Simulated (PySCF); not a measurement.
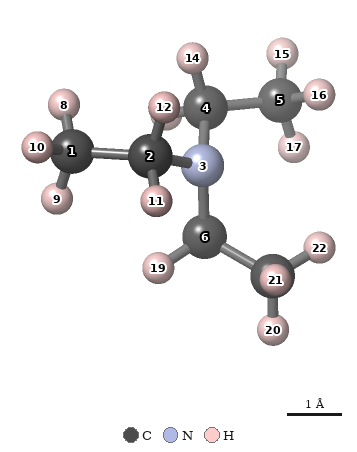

This is the input geometry for a relaxation of C6H15N. A ball-and-stick model, seen at a tilt.

The start comes from GFN2-xTB.

Computed with PBE0-D3(BJ)/def2-SVP geometry optimisation, gas phase in PySCF.

```xyz
22

C    -1.9712   -1.5966    0.0919
C    -0.8718   -0.9698    0.9608
N    -0.0249    0.0006    0.3024
C    -0.7169    1.1736   -0.1903
C     0.2029    2.3917   -0.2100
C     0.9463   -0.5658   -0.6199
C     2.3628   -0.4528   -0.0562
H    -2.6767   -0.8389   -0.2402
H    -1.5450   -2.0781   -0.7857
H    -2.5128   -2.3438    0.6662
H    -0.2226   -1.7596    1.3482
H    -1.3374   -0.4747    1.8192
H    -1.1333    1.0210   -1.2022
H    -1.5494    1.3774    0.4876
H    -0.3616    3.2781   -0.4900
H     0.6323    2.5442    0.7764
H     1.0116    2.2592   -0.9236
H     0.8982   -0.0483   -1.5840
H     0.7271   -1.6226   -0.8090
H     3.0795   -0.9021   -0.7403
H     2.4247   -0.9628    0.9015
H     2.6276    0.5894    0.0957
```

> What does the optimiser find from here?

After 16 geometry steps the energy has fallen by 9.71 kJ/mol. The largest force component goes from 0.79 to 0.011 eV/Å. The forces were under the threshold at step 3 (counted from 0), but the run went on from there. The largest move after the best rigid fit is that of H21, 1.41 Å. Largest moves by element: H 1.41 Å, C 0.71 Å, N 0.25 Å. Near-neighbour distances that change, for instance: C6–H19 1.096 → 1.115 Å, C1–H10 1.087 → 1.101 Å, C4–H13 1.105 → 1.114 Å, C1–C2 1.535 → 1.528 Å. Among the angles between lasting bonds that change: N3–C6–C7 110.9° → 113.8°, N3–C6–H18 110.2° → 107.4°, C6–C7–H21 110.1° → 112.5°. Among other motions, groups turn about N3–C6 by about 50°.

The structure at the end:

```xyz
22

C    -1.5956   -1.6913    0.2165
C    -0.6837   -0.7771    1.0330
N     0.0469    0.2365    0.2979
C    -0.7857    1.2929   -0.2415
C    -0.0690    2.6301   -0.3415
C     1.0167   -0.2662   -0.6521
C     2.1100   -1.1115   -0.0232
H    -2.3633   -1.1190   -0.3276
H    -1.0314   -2.2799   -0.5237
H    -2.1164   -2.4036    0.8748
H     0.0393   -1.3915    1.5942
H    -1.2818   -0.2573    1.8004
H    -1.2119    1.0274   -1.2360
H    -1.6508    1.4102    0.4316
H    -0.7532    3.4103   -0.7093
H     0.3134    2.9328    0.6447
H     0.7846    2.5929   -1.0353
H     1.4884    0.6047   -1.1331
H     0.5365   -0.8360   -1.4817
H     2.8867   -1.3464   -0.7664
H     1.7308   -2.0693    0.3643
H     2.5792   -0.5694    0.8121
```

After the run, drawn alike:

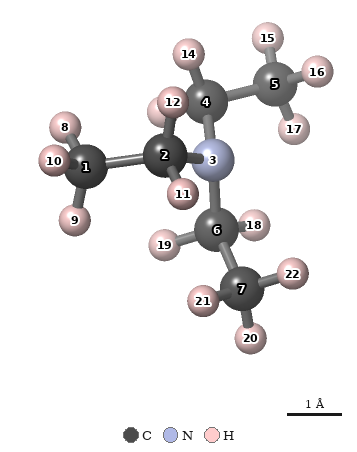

Run time: the PBE0-D3(BJ)/def2-SVP geometry optimisation behind this (22 atoms in its input) took 3.3 min of wall time on one thread (processor not recorded).
